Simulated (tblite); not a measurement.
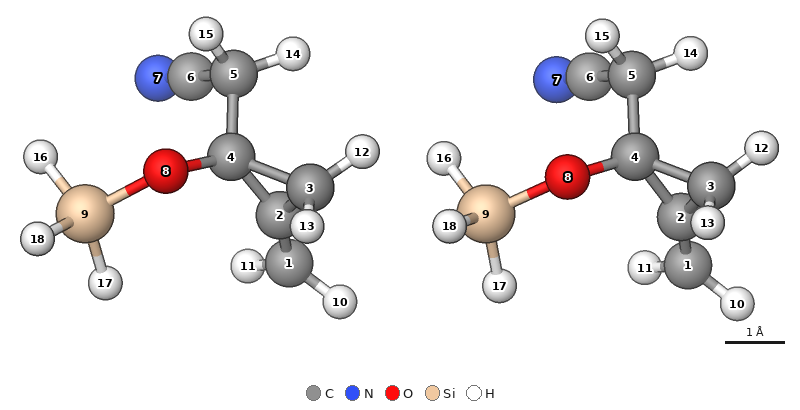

Two geometries of C6H9NOSi, drawn at one scale. One is the start of a relaxation, the other its converged end. The picture is a ball-and-stick view, seen at a tilt.

The calculation used GFN2-xTB geometry optimisation, gas phase (tblite 0.8.0). 

Q: Which geometry has the lower energy?

A: The right one is the relaxed one. Over 58 geometry steps the energy falls by 0.580 eV. The atom that moves furthest after the best rigid fit is H18 (0.30 Å). Largest moves by element: H 0.30 Å, O 0.17 Å, C 0.12 Å, Si 0.10 Å, N 0.10 Å. Among the contacts that change: C4–O8 1.465 → 1.382 Å, C3–C4 1.602 → 1.521 Å, C2–C3 1.418 → 1.471 Å, O8–Si9 1.668 → 1.628 Å. Among the angles between lasting bonds that change: C4–O8–Si9 119.9° → 131.4°, O8–Si9–H18 108.8° → 97.7°, C3–C4–O8 109.7° → 116.9°. Cost: 0.76 s on 1 thread of Arm Neoverse N1, with other jobs on the host.
